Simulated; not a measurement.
# Pt: structure types compared

Which of 2 starting structures gives the lowest energy for Pt? Each is relaxed alike.

Method: DFT r2SCAN, scalar-relativistic, plane waves, PAW.

**1. The starting structure**

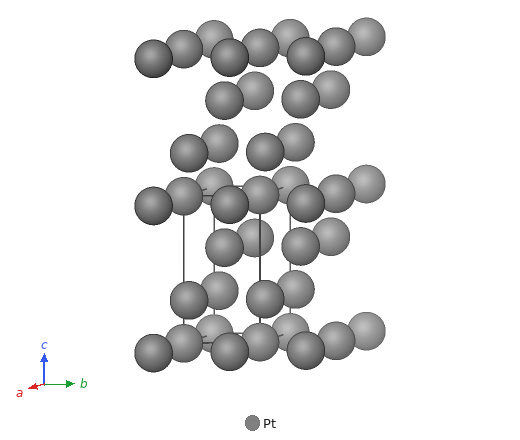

Start, viewed slightly off an axis; platinum grey. 2×2×2 cells are drawn. Atoms on the faces are drawn again on the opposite ones. The cell drawn here is the conventional one.

Coordinates:

```cif
data_structure
_symmetry_space_group_name_H-M 'R-3m:H'
_symmetry_Int_Tables_number 166
_cell_length_a 3.0078
_cell_length_b 3.0078
_cell_length_c 5.8261
_cell_angle_alpha 90.000
_cell_angle_beta 90.000
_cell_angle_gamma 120.000
_cell_volume 45.65
loop_
_atom_site_label
_atom_site_type_symbol
_atom_site_symmetry_multiplicity
_atom_site_Wyckoff_symbol
_atom_site_fract_x
_atom_site_fract_y
_atom_site_fract_z
_atom_site_occupancy
Pt1 Pt 3 a 0.00000 0.00000 0.00000 1
```

This is candidate A: alpha-mercury type (R-3m, No. 166).

**2. Quick check of gap, pressure and forces (candidate A)**

input.yaml

```yaml
crystal:
  lattice:
    - [1.5039051502, 0.8682800433, 1.9420365441]
    - [-1.5039051502, 0.8682800433, 1.9420365441]
    - [0.0, -1.7365600866, 1.9420365441]
  atoms:
    - { symbol: Pt, position: [0.0, 0.0, 0.0] }
basis:
  ecutwfc: 500
kpoints:
  mp_grid: { grid: [9, 9, 9] }
hamiltonian:
  xc: r2scan
scf:
  occupations: { method: gaussian, width: 0.1 }
  lower_state_search: "off"
output:
  forces: true
  stress: true
  eigenvalues: true
```

Log, shortened:

```text
[...]
SCF converged after 6 iterations
Free energy (F): -12536.573010 eV
[...]
E sigma→0 (E₀):  -12536.571689 eV
Entropy (-TS):   -0.002641 eV (-2.641 meV/atom)
Fermi energy:    22.555967 eV
[...]
--- Forces (eV/Å), atoms counted from 1 ---
  atom   1  Pt     0.00000000    -0.00000000    -0.00000000
[...]
--- Stress (GPa, compression-positive) ---
        3.167368      -0.000000      -0.000000
       -0.000000       3.167368      -0.000000
       -0.000000      -0.000000      38.736305
  P = ⅓ Tr σ = 15.0237 GPa (150.237 kbar)
--- Band table (eV; the first three rows and the last of 85) ---
  k-point 0: bands = ["-77.6500", "-31.0085", "-31.0085", "-30.9707", "12.5398", "17.4397", "17.4397", "21.1305", "21.7772", "21.7772", "38.0210", "41.4406", "41.4406"]
[...]
```

It took 4.1 s on 1 thread of an x86-64 CPU, shared host; peak memory 0.38 GiB.

From the probe: pressure 15.0 GPa, largest force 0.00 eV/Å, gap on this mesh none (metal). Stress or forces are large, so a loose relaxation on a coarse mesh comes first.

**3. Rough relaxation on the coarse mesh (candidate A)**

input.yaml, as its differences from that of step 2:

```diff
@@ -20 +20,6 @@
   eigenvalues: true
+relax:
+  adjacent_minimum: "off"
+  f_tol: 0.04
+  max_steps: 70
+  cell: { stress_tol: 0.4 }
```

Log:

```text
Warning: RAYON_NUM_THREADS=1 ignored (pool sized by the plan → 1); use --threads N
Engine: dft, x86_64-unknown-linux-gnu
Pseudopotentials: kind: paw
Pseudopotential: Pt, paw, valence charge 18, recommended cutoff 500 eV (meta_gga), Pt.paw
Functional definition: r2SCAN
  parameter k0 = 0.174
  parameter k1 = 0.065
  parameter a1 = 4.9479
  exchange = r2scan_x(k0 = k0, k1 = k1, a1 = a1)
  correlation = r2scan_c
Crystal: 1 atoms, lattice volume = 15.216 Å³
Basis set: ecut = 500 eV, 379 PW (Γ), exchange–correlation on 80×80×80 points (64 copies of the dense FFT grid, shifted against one another)
Bands: 13, of which v1, the nominal top of the filled ones, is band 9 counted from 1 (8 counted from 0)
Symmetry: 12 space group operations
Space group: R-3m (ITA 166), of the structure as read, at distance tolerance 2.5e-5 Å
k-points: 85 of 729
Non-local potential: Pt, projectors of the file, l = 0: 3, l = 1: 2, l = 2: 2, l = 3: 1
PAW form: soft (Blöchl's): semilocal exchange-correlation on the pseudo side does not see the compensation charge
PAW frozen core: Pt, regenerated for the run's functional (the file was generated under x = pbe(κ = 0.804, μ = 0.2195149727645171), c = pbe(β = 0.06672455060314922))
PAW one-centre angular grid: Pt, 590 points (default); XC on 160 Gauss nodes
Initial density: superposition of atomic densities (neutral atoms: chi_scale 0, normalization atom), corrected by the library's trained network
Initial wavefunctions: pseudopotential atomic-orbital guess
Functional: x = r2scan, c = r2scan; τ floored in thin density (d = 2e-4 eV/Å³)
SCF iter   1: F=-12536.556589 eV  HF=-12536.573782 eV  |F-HF|=1.72e-2  |Δ(HF+E_count)|=         —  Δρ=1.93e-2  dr2=4.30e-2  dr2_τ=2.05e-2  ethr=1.77e-3  ⟨swp⟩=5.0  Hψ=6400  notcnv=0
preconditioner: auto → none  [metal: Δε(μ)=0.028 eV  Ē_g=15.081 eV  σ=0.100 eV  W_gap=0.16  n_scr=6 (ndim 8)  ℏωp=30.1 eV  f_vac=0.000  D(μ)=0.48/eV (n_scr^D=0)  sad-step TF]
SCF iter   2: F=-12536.570248 eV  HF=-12536.573643 eV  |F-HF|=3.40e-3  |Δ(HF+E_count)|=   1.39e-4  Δρ=9.55e-3  dr2=9.99e-3  dr2_τ=1.07e-3  ethr=2.39e-4  ⟨swp⟩=2.0  Hψ=2388  notcnv=0  defer=13
SCF iter   3: F=-12536.572987 eV  HF=-12536.572940 eV  |F-HF|=4.74e-5  |Δ(HF+E_count)|=   7.03e-4  Δρ=1.27e-3  dr2=1.59e-4  dr2_τ=2.41e-5  ethr=5.55e-5  ⟨swp⟩=2.2  Hψ=1801  notcnv=0  defer=13
SCF iter   4: F=-12536.573020 eV  HF=-12536.573026 eV  |F-HF|=5.73e-6  |Δ(HF+E_count)|=   8.61e-5  Δρ=3.25e-4  dr2=1.16e-5  dr2_τ=2.75e-6  ethr=8.85e-7  ⟨swp⟩=2.0  Hψ=1840  notcnv=0  defer=13
SCF iter   5: F=-12536.573010 eV  HF=-12536.573010 eV  |F-HF|=1.07e-7  |Δ(HF+E_count)|=   1.64e-5  Δρ=4.15e-5  dr2=1.10e-7  dr2_τ=3.03e-8  ethr=6.43e-8  ⟨swp⟩=2.7  Hψ=1847  notcnv=0  defer=13
SCF iter   6: F=-12536.573010 eV  HF=-12536.573010 eV  |F-HF|=8.07e-9  |Δ(HF+E_count)|=   1.55e-7  Δρ=1.02e-5  dr2=4.04e-9  dr2_τ=1.08e-9  ethr=5.56e-10  ⟨swp⟩=5.5  Hψ=5082  notcnv=0
SCF 1 converged in 6 iterations: F = -12536.573010 eV  dr2 = 4.04e-9
relax step   1: F+E_penalty+E_count = -12536.57300990 eV  Δ(F+E_penalty+E_count) = +0.000e0 eV  max|allowed force component| = 0.000e0 eV/Å  Δτ_max = 0.0000 Å  P = +15.024 GPa  Ω = 15.216 Å³  (6 SCF iters, dr2 threshold 1.00e-7 eV, accepted)
Crystal: 1 atoms, lattice volume = 15.922 Å³
Basis set: ecut = 500 eV, 397 PW (Γ), exchange–correlation on 80×80×80 points (64 copies of the dense FFT grid, shifted against one another)
Initial density: handed on by an earlier stage of this run
Initial wavefunctions: those handed on with the density
iter 1 solved again at ethr=1.39e-5 eV; its pass at ethr=3.10e-3 eV (dr2=2.51e-3 eV) is discarded
SCF iter   1: F=-12536.682681 eV  HF=-12536.565897 eV  |F-HF|=1.17e-1  |Δ(HF+E_count)|=         —  Δρ=5.79e-3  dr2=2.66e-3  dr2_τ=1.57e-1  ethr=1.39e-5  ⟨swp⟩=2.0  Hψ=8840  notcnv=0
preconditioner: auto → none  [insulator: Δε(μ)=0.144 eV  Ē_g=14.354 eV  σ=0.100 eV  W_gap=0.60  n_scr=6 (ndim 8)  ℏωp=29.4 eV  f_vac=0.000  D(μ)=0.34/eV (n_scr^D=0)  ε∞_Penn≈5.2]
SCF iter   2: F=-12536.688066 eV  HF=-12536.690460 eV  |F-HF|=2.39e-3  |Δ(HF+E_count)|=   1.25e-1  Δρ=5.23e-3  dr2=3.64e-3  dr2_τ=6.10e-4  ethr=1.39e-5  ⟨swp⟩=2.0  Hψ=2550  notcnv=0
SCF iter   3: F=-12536.689225 eV  HF=-12536.689584 eV  |F-HF|=3.59e-4  |Δ(HF+E_count)|=   8.76e-4  Δρ=2.94e-3  dr2=8.88e-4  dr2_τ=8.43e-5  ethr=1.39e-5  ⟨swp⟩=1.7  Hψ=1960  notcnv=0
SCF iter   4: F=-12536.689524 eV  HF=-12536.689478 eV  |F-HF|=4.63e-5  |Δ(HF+E_count)|=   1.06e-4  Δρ=1.11e-3  dr2=5.22e-5  dr2_τ=1.42e-5  ethr=4.93e-6  ⟨swp⟩=2.3  Hψ=1900  notcnv=0
SCF iter   5: F=-12536.689503 eV  HF=-12536.689565 eV  |F-HF|=6.16e-5  |Δ(HF+E_count)|=   8.69e-5  Δρ=8.49e-4  dr2=1.02e-4  dr2_τ=6.63e-6  ethr=2.90e-7  ⟨swp⟩=2.0  Hψ=1805  notcnv=0
SCF iter   6: F=-12536.689533 eV  HF=-12536.689544 eV  |F-HF|=1.11e-5  |Δ(HF+E_count)|=   2.08e-5  Δρ=3.73e-4  dr2=1.95e-5  dr2_τ=1.25e-6  ethr=2.90e-7  ⟨swp⟩=2.5  Hψ=1636  notcnv=0
SCF iter   7: F=-12536.689539 eV  HF=-12536.689540 eV  |F-HF|=7.98e-7  |Δ(HF+E_count)|=   4.14e-6  Δρ=1.00e-4  dr2=1.42e-6  dr2_τ=9.02e-8  ethr=1.08e-7  ⟨swp⟩=2.5  Hψ=1618  notcnv=0
SCF iter   8: F=-12536.689539 eV  HF=-12536.689539 eV  |F-HF|=2.24e-8  |Δ(HF+E_count)|=   3.04e-7  Δρ=1.70e-5  dr2=4.01e-8  dr2_τ=2.68e-9  ethr=5.56e-10  ⟨swp⟩=3.0  Hψ=4364  notcnv=0
SCF 2 converged in 8 iterations: F = -12536.689539 eV  dr2 = 4.01e-8
relax step   2: F+E_penalty+E_count = -12536.68953938 eV  Δ(F+E_penalty+E_count) = -1.165e-1 eV  max|allowed force component| = 0.000e0 eV/Å  Δτ_max = 0.0000 Å  P = -2.514 GPa  Ω = 15.922 Å³  energy of the carried Pulay correction = -3.476e-4 eV  (8 SCF iters, dr2 threshold 1.00e-7 eV, accepted)
Crystal: 1 atoms, lattice volume = 15.389 Å³
iter 1 solved again at ethr=3.65e-5 eV; its pass at ethr=3.10e-3 eV (dr2=6.58e-3 eV) is discarded
SCF iter   1: F=-12536.774265 eV  HF=-12536.623278 eV  |F-HF|=1.51e-1  |Δ(HF+E_count)|=         —  Δρ=1.08e-2  dr2=6.39e-3  dr2_τ=2.29e-1  ethr=3.65e-5  ⟨swp⟩=1.5  Hψ=9047  notcnv=0
preconditioner: auto → none  [metal: Δε(μ)=0.010 eV  Ē_g=14.732 eV  σ=0.100 eV  W_gap=0.06  n_scr=6 (ndim 8)  ℏωp=29.9 eV  f_vac=0.000  D(μ)=1.01/eV (n_scr^D=14)]
SCF iter   2: F=-12536.781271 eV  HF=-12536.781256 eV  |F-HF|=1.47e-5  |Δ(HF+E_count)|=   1.58e-1  Δρ=4.70e-3  dr2=1.04e-3  dr2_τ=3.15e-4  ethr=3.55e-5  ⟨swp⟩=2.0  Hψ=2542  notcnv=0
SCF iter   3: F=-12536.781572 eV  HF=-12536.781417 eV  |F-HF|=1.54e-4  |Δ(HF+E_count)|=   1.61e-4  Δρ=2.56e-3  dr2=2.00e-4  dr2_τ=5.07e-5  ethr=5.75e-6  ⟨swp⟩=2.3  Hψ=1967  notcnv=0
SCF iter   4: F=-12536.781601 eV  HF=-12536.781598 eV  |F-HF|=3.14e-6  |Δ(HF+E_count)|=   1.81e-4  Δρ=4.89e-4  dr2=1.20e-5  dr2_τ=3.45e-6  ethr=1.11e-6  ⟨swp⟩=2.1  Hψ=1922  notcnv=0
SCF iter   5: F=-12536.781605 eV  HF=-12536.781605 eV  |F-HF|=3.81e-7  |Δ(HF+E_count)|=   7.09e-6  Δρ=1.63e-4  dr2=2.71e-6  dr2_τ=1.26e-7  ethr=6.68e-8  ⟨swp⟩=2.8  Hψ=1822  notcnv=0
SCF iter   6: F=-12536.781606 eV  HF=-12536.781606 eV  |F-HF|=2.07e-8  |Δ(HF+E_count)|=   8.52e-7  Δρ=4.39e-5  dr2=2.36e-7  dr2_τ=7.05e-9  ethr=1.50e-8  ⟨swp⟩=2.5  Hψ=1530  notcnv=0
SCF iter   7: F=-12536.781606 eV  HF=-12536.781606 eV  |F-HF|=8.62e-10  |Δ(HF+E_count)|=   5.58e-8  Δρ=8.08e-6  dr2=6.64e-9  dr2_τ=4.05e-10  ethr=5.56e-10  ⟨swp⟩=4.5  Hψ=4078  notcnv=0
SCF 3 converged in 7 iterations: F = -12536.781606 eV  dr2 = 6.64e-9
relax step   3: F+E_penalty+E_count = -12536.78160594 eV  Δ(F+E_penalty+E_count) = -9.207e-2 eV  max|allowed force component| = 0.000e0 eV/Å  Δτ_max = 0.0000 Å  P = +0.652 GPa  Ω = 15.389 Å³  energy of the carried Pulay correction = -1.401e-4 eV  (7 SCF iters, dr2 threshold 1.00e-7 eV, accepted)
[... 12 lines left out ...]
relax step   4: F+E_penalty+E_count = -12536.81493349 eV  Δ(F+E_penalty+E_count) = -3.333e-2 eV  max|allowed force component| = 0.000e0 eV/Å  Δτ_max = 0.0000 Å  P = +5.225 GPa  Ω = 14.997 Å³  energy of the carried Pulay correction = +9.731e-6 eV  (7 SCF iters, dr2 threshold 1.00e-7 eV, accepted)
[... 11 lines left out ...]
relax step   5: F+E_penalty+E_count = -12536.81980292 eV  Δ(F+E_penalty+E_count) = -4.869e-3 eV  max|allowed force component| = 0.000e0 eV/Å  Δτ_max = 0.0000 Å  P = -0.235 GPa  Ω = 15.279 Å³  energy of the carried Pulay correction = -1.447e-4 eV  (6 SCF iters, dr2 threshold 1.00e-7 eV, accepted)
[... 10 lines left out ...]
relax step   6: F+E_penalty+E_count = -12536.82100039 eV  Δ(F+E_penalty+E_count) = -1.197e-3 eV  max|allowed force component| = 0.000e0 eV/Å  Δτ_max = 0.0000 Å  P = -0.518 GPa  Ω = 15.291 Å³  energy of the carried Pulay correction = -1.418e-4 eV  (6 SCF iters, dr2 threshold 1.00e-7 eV, accepted)
[... 8 lines left out ...]
relax step   7: F+E_penalty+E_count = -12536.82107298 eV  Δ(F+E_penalty+E_count) = -7.259e-5 eV  max|allowed force component| = 0.000e0 eV/Å  Δτ_max = 0.0000 Å  P = +0.018 GPa  Ω = 15.261 Å³  energy of the carried Pulay correction = -1.268e-4 eV  (4 SCF iters, dr2 threshold 1.00e-7 eV, accepted)
Basis set: ecut = 500 eV, 387 PW (Γ), exchange–correlation on 96×96×96 points (64 copies of the dense FFT grid, shifted against one another)
Initial wavefunctions: pseudopotential atomic-orbital guess (no wavefunctions were taken with the density)
iter 1 solved again at ethr=3.21e-8 eV; its pass at ethr=3.10e-3 eV (dr2=5.78e-6 eV) is discarded
SCF iter   1: F=-12536.821684 eV  HF=-12536.821475 eV  |F-HF|=2.09e-4  |Δ(HF+E_count)|=         —  Δρ=7.59e-4  dr2=5.92e-6  dr2_τ=4.10e-5  ethr=3.21e-8  ⟨swp⟩=2.8  Hψ=9721  notcnv=0
preconditioner: auto → none  [metal: Δε(μ)=0.003 eV  Ē_g=14.752 eV  σ=0.100 eV  W_gap=0.02  n_scr=8 (ndim 8)  ℏωp=30.1 eV  f_vac=0.000  D(μ)=1.32/eV (n_scr^D=14)]
SCF iter   2: F=-12536.821688 eV  HF=-12536.821623 eV  |F-HF|=6.49e-5  |Δ(HF+E_count)|=   1.48e-4  Δρ=3.60e-4  dr2=1.05e-6  dr2_τ=9.65e-6  ethr=3.21e-8  ⟨swp⟩=2.3  Hψ=2045  notcnv=0
SCF iter   3: F=-12536.821687 eV  HF=-12536.821683 eV  |F-HF|=3.07e-6  |Δ(HF+E_count)|=   6.04e-5  Δρ=7.94e-5  dr2=9.34e-8  dr2_τ=4.69e-7  ethr=5.85e-9  ⟨swp⟩=2.0  Hψ=1630  notcnv=0
SCF iter   4: F=-12536.821687 eV  HF=-12536.821686 eV  |F-HF|=8.82e-8  |Δ(HF+E_count)|=   3.04e-6  Δρ=1.66e-5  dr2=1.07e-8  dr2_τ=1.49e-8  ethr=5.19e-10  ⟨swp⟩=2.0  Hψ=1759  notcnv=0
SCF iter   5: F=-12536.821687 eV  HF=-12536.821687 eV  |F-HF|=1.78e-9  |Δ(HF+E_count)|=   9.20e-8  Δρ=3.59e-6  dr2=4.97e-10  dr2_τ=2.49e-10  ethr=3.56e-12  ⟨swp⟩=3.0  Hψ=4461  notcnv=0
SCF 8 converged in 5 iterations: F = -12536.821687 eV  dr2 = 4.97e-10
relax step   8: F+E_penalty+E_count = -12536.82168659 eV  Δ(F+E_penalty+E_count) = -6.136e-4 eV  max|allowed force component| = 0.000e0 eV/Å  Δτ_max = 0.0000 Å  P = +0.034 GPa  Ω = 15.261 Å³  stress off target by 1.04e-1 GPa  SCF on the basis re-selected at this cell (its energy is not comparable with the rows above)  (5 SCF iters)
basis re-selected at this cell: Δ(F+E_penalty+E_count) = -6.136e-4 eV, ΔP = +0.016 GPa vs the last step (what re-selecting the basis moved, of the pressure what is left beyond the Pulay correction that the steps carried, after the strain that the cell walked since its last selection, with what the two solves' SCF thresholds leave and, on support functions, any second-order correction that the steps lacked; it is no measure of the basis error at this ecutwfc). The dense FFT grid was sized anew with the basis: this SCF ran on 24×24×24 points, the steps before it on 20×20×20, so part of this shift can come from that change (see relax.cell in the input reference). This SCF's stress stands 1.04e-1 GPa from its target on what of the cell is left free (relax.cell.stress_tol is 4.00e-1 GPa) and its largest allowed force component is 0.00e0 eV/Å (relax.f_tol is 4.00e-2 eV/Å): within both
SCF converged after 5 iterations
Free energy (F): -12536.821687 eV
Harris-Foulkes:  -12536.821687 eV  (|F-HF|=1.78e-9)
Internal energy: -12536.815090 eV  (E = F + TS)
E sigma→0 (E₀):  -12536.818388 eV
Entropy (-TS):   -0.006597 eV (-6.597 meV/atom)
Fermi energy:    22.764306 eV
--- Per-component energies (eV) ---
  E_band       = -152.639040
  E_kinetic    = 637.961994
  E_local      = -1481.458125  (includes V_loc(G=0)·N_el)
  E_nonlocal   = 202.021292
  E_hartree    = 551.306195
  E_xc         = -250.232239
  E_vxc        = -337.697506  (∫ρ·V_xc dr)
  E_paw        = -9479.874890  (= ΣΔE_a)
  E_vpaw       = -297.649342  (= ΣTr[D̂ρ^β])
  E_aug_tail   = 0.000150  (compensation charges beyond the density's cutoff)
  E_vtau       = 21.570229  (kinetic-family band-sum trace: ∫τ·v_τ [+ j·A + Jᵃ·Aᵃ] dr)
  E_ewald      = -2716.307973
  E_core_change = -0.231494  (= ΣΔE_core)
  E_smearing   = -0.006597  (= −TS)
  E_closure    = 0.000000  (closes the sum)
  Σ components = -12536.821687   (vs F -12536.821687, Δ=0.00e0)
--- Forces (eV/Å), atoms counted from 1 ---
  atom   1  Pt    -0.00000000     0.00000000     0.00000000
  max |Σ_I F_I| component: 2.05e-32 eV/Å
--- Stress (GPa, compression-positive) ---
       -0.001134      -0.000000       0.000000
       -0.000000      -0.001134      -0.000000
        0.000000       0.000000       0.104149
  P = ⅓ Tr σ = 0.0340 GPa (0.340 kbar)
--- Band table (eV; the first three rows and the last of 85) ---
  k-point 0: bands = ["-77.7445", "-31.1265", "-31.1257", "-31.1257", "12.4285", "18.9154", "18.9154", "18.9257", "21.0417", "21.0417", "38.1474", "43.2305", "43.2305"]
  k-point 1: bands = ["-77.7403", "-31.1842", "-31.1348", "-31.1340", "12.9317", "18.7165", "19.0985", "19.1089", "20.9559", "20.9559", "38.8707", "41.1684", "43.9784"]
  k-point 2: bands = ["-77.7298", "-31.3304", "-31.1560", "-31.1551", "14.1937", "18.5172", "19.2997", "19.3122", "21.0995", "21.1004", "37.7133", "39.9517", "45.8571"]
  k-point 84: bands = ["-77.7069", "-31.5958", "-31.2387", "-31.2060", "15.7238", "18.5363", "19.1397", "20.7007", "22.6329", "24.9652", "28.8782", "38.4126", "41.1027"]
--- Relaxed structure (7 steps of the walk, 7 accepted, 1 SCFs on fresh bases) ---
  F+E_penalty+E_count = -12536.82168659 eV   max|allowed force component| = 0.000e0 eV/Å   (the final SCF, on the basis selected at the relaxed cell)
  cell:  # Å, volume = 15.2610 Å³
    - [1.392486505489064, 0.8039524587870325, 2.2720062006283674]
    - [-1.392486505489064, 0.8039524587870325, 2.2720062006283674]
    - [1.0853827891446032e-32, -1.6079049175740647, 2.2720062006283674]
  atoms:
    - { symbol: Pt, position: [0.0, 0.0, 0.0] }
```

It took 48 s on 1 thread of an x86-64 CPU, shared host; peak memory 0.41 GiB.

Step by step:

| step | energy from step 1 (eV/cell) | largest force component (eV/Å) | pressure (GPa) | volume (Å³) |
| --- | --- | --- | --- | --- |
| 1 | 0.0000 | 0.0000 | 15.02 | 15.22 |
| 2 | -0.1165 | 0.0000 | -2.51 | 15.92 |
| 3 | -0.2086 | 0.0000 | 0.65 | 15.39 |
| 4 | -0.2419 | 0.0000 | 5.22 | 15.00 |
| 5 | -0.2468 | 0.0000 | -0.24 | 15.28 |
| 6 | -0.2480 | 0.0000 | -0.52 | 15.29 |
| 7 | -0.2481 | 0.0000 | 0.02 | 15.26 |
| 8 | -0.2487 | 0.0000 | 0.03 | 15.26 |

Step 1 is the start. Step 8 repeats the geometry before it on a plane-wave basis chosen anew for that cell, so its energy need not be comparable with the rows above.

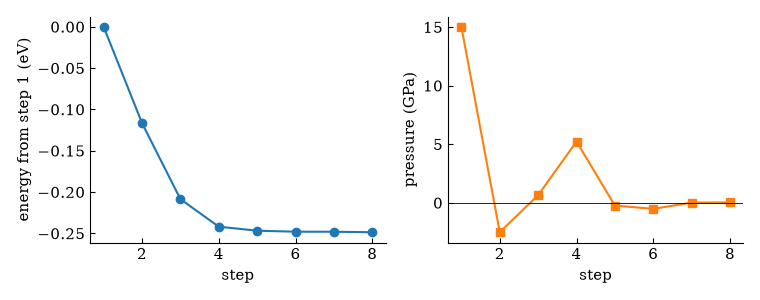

Energy and pressure along the relaxation.

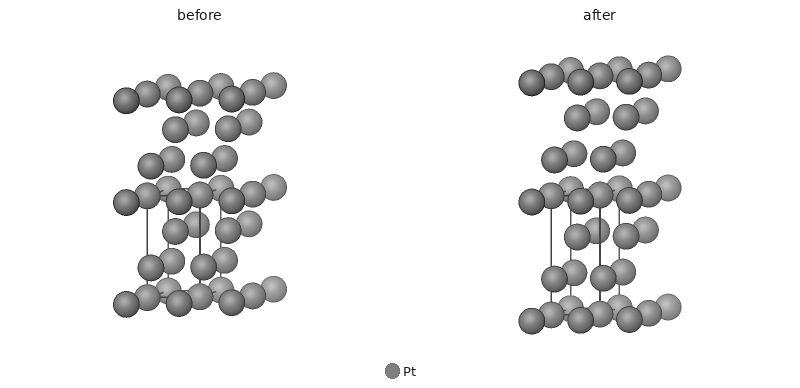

Before and after, at one scale.

Lengths and angles in the start's conventional setting:

|  | before | after | change |
| --- | --- | --- | --- |
| a (Å) | 3.008 | 2.785 | -7.4 % |
| b (Å) | 3.008 | 2.785 | -7.4 % |
| c (Å) | 5.826 | 6.816 | +17.0 % |
| volume (Å³/atom) | 15.22 | 15.26 | +0.3 % |
| shortest distance (Å) | 2.605 | 2.783 | +6.8 % |
| space group (0.01 Å) | R-3m | Fm-3m | changed |

Forces and stress were held to the start's 12 operations: a distortion of lower symmetry was not tested.

(Continued in part 2 of 4.)
